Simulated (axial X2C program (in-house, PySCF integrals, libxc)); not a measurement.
## Run report: ThP⁺, relativistic diatomic calculation

- system: ThP⁺. The reference is closed-shell ThP⁺; the roots are vertical excitation energies. The distance is the PBE0 minimum at charge 1.
- method: EOM-EE-CCSD, two-component X2C with atomic mean-field Coulomb and Gaunt terms, Th dyall-cv3z, P dyall-av3z (cores contracted) (axial X2C program (in-house, PySCF integrals, libxc))

**Summary**

- outcome: converged
- HF energy of the reference ThP⁺: −26813.59696 hartree
- MP2 energy of the reference ThP⁺: −26814.04730 hartree
- CCSD energy of the reference ThP⁺ (with the MP2 share of the virtual spinors left out of the coupled-cluster step): −26814.05174 hartree
- CCSD(T) energy of the reference ThP⁺: −26814.07254 hartree
- T1 diagnostic (spinor form; for a closed shell √2 times the usual value): 0.041
- hardware: 1 thread of Arm Neoverse V1, 24 GiB of memory available, shared host
- wall time: 67 s
- peak memory: 1.1 GiB

**Input file**
```
{"zs": [90, 15], "q": 1, "bas": ["dyall-cv3z", "dyall-av3z"], "r0": 2.45, "eom": "ee", "thr": -2.0, "nmax": 88}
```

The line is the task of a batch: nuclear charges, charge, bases, a first guess of the distance and further settings. This report covers the levels named above. The log is that of the reference distance 2.328 Å.

Launched within a batch (the task file carries these settings):
```bash
python <driver script> task.json out
```

**The program's output**
```
two-component X2C + atomic mean field  HF
basis functions 289  fitting functions 1273  grid points 5080
iter        total energy     max residual
   1     -26813.552995802     1.39e+00
   2     -26813.593211276     9.95e-03
   3     -26813.595122352     1.39e-01
   4     -26813.596619136     2.02e-02
   5     -26813.596849301     9.58e-03
   6     -26813.596930561     8.81e-03
   7     -26813.596949058     1.08e-03
   8     -26813.596957946     2.31e-03
   9     -26813.596960664     1.36e-03
  10     -26813.596961475     8.83e-05
  11     -26813.596961769     3.85e-04
  12     -26813.596961852     1.91e-04
  13     -26813.596961869     1.35e-05
  14     -26813.596961874     3.74e-05
  15     -26813.596961876     2.74e-05
  16     -26813.596961877     5.86e-06
  17     -26813.596961877     1.97e-06
converged
one-electron -36986.58197985  Coulomb 10376.17978990  exact exchange -481.80198335  xc functional 0.00000000  nuclear repulsion 306.86822798  atomic mean-field constant -28.26101655
correlated 16  virtual 384  natural virtual 88  E(MP2) -0.450334955  MP2 remainder -0.114986215
iter   CCSD correlation   residual
   1     -0.322603057   2.26e-01
   2     -0.334908960   1.30e-01
   3     -0.339206352   3.74e-02
   4     -0.339694793   1.63e-02
   5     -0.339724713   8.19e-03
   6     -0.339746302   5.52e-03
   7     -0.339760785   4.14e-03
   8     -0.339793280   2.68e-03
   9     -0.339807511   1.50e-03
  10     -0.339800516   8.71e-04
  11     -0.339796837   5.36e-04
  12     -0.339794999   3.34e-04
  13     -0.339793539   2.28e-04
  14     -0.339795396   1.54e-04
  15     -0.339794767   1.04e-04
  16     -0.339794717   7.27e-05
  17     -0.339794653   5.20e-05
  18     -0.339794342   3.87e-05
  19     -0.339794343   2.95e-05
  20     -0.339794361   2.10e-05
  21     -0.339794149   1.47e-05
  22     -0.339794283   1.01e-05
  23     -0.339794173   6.80e-06
  24     -0.339794172   4.96e-06
(T) -0.02079825704904932  T1 0.0411  D1 0.0791  max T2 0.039
EOM-EE-CCSD roots
2*Omega      energy/Eh   energy/eV  one-particle weight
    0       0.02575971      0.7010      0.920
    0       0.03036917      0.8264      0.914
    0       0.03805020      1.0354      0.932
    0       0.03934508      1.0706      0.928
    0       0.05854339      1.5930      0.923
    2       0.02595723      0.7063      0.920
    2       0.03680578      1.0015      0.932
    2       0.04452460      1.2116      0.911
    2       0.04615418      1.2559      0.925
    4       0.03613546      0.9833      0.932
    4       0.04516963      1.2291      0.910
    4       0.05820183      1.5838      0.910
    6       0.05699740      1.5510      0.916
```

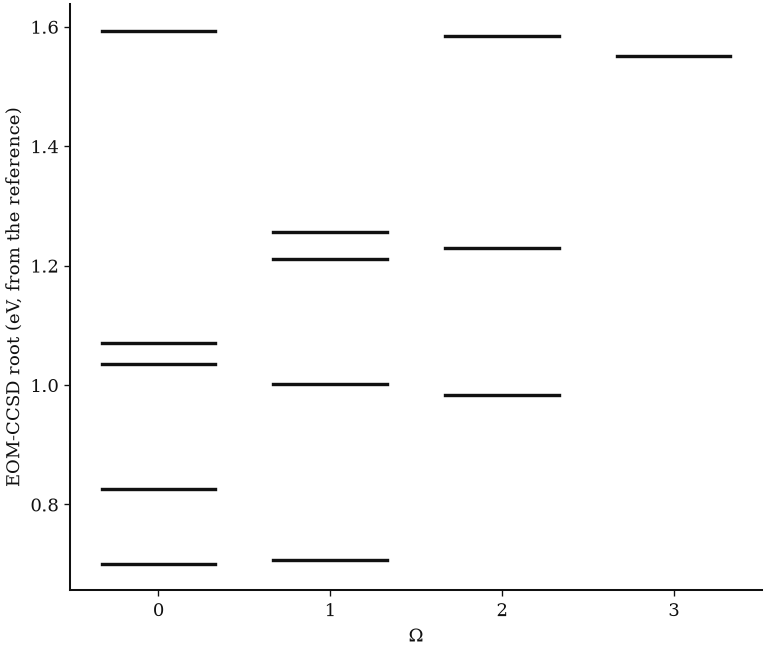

Figure 1. EOM-CCSD roots by Ω at 2.33 Å. The lowest has Ω = 0 and lies at 0.701 eV, with one-particle weight 0.92.
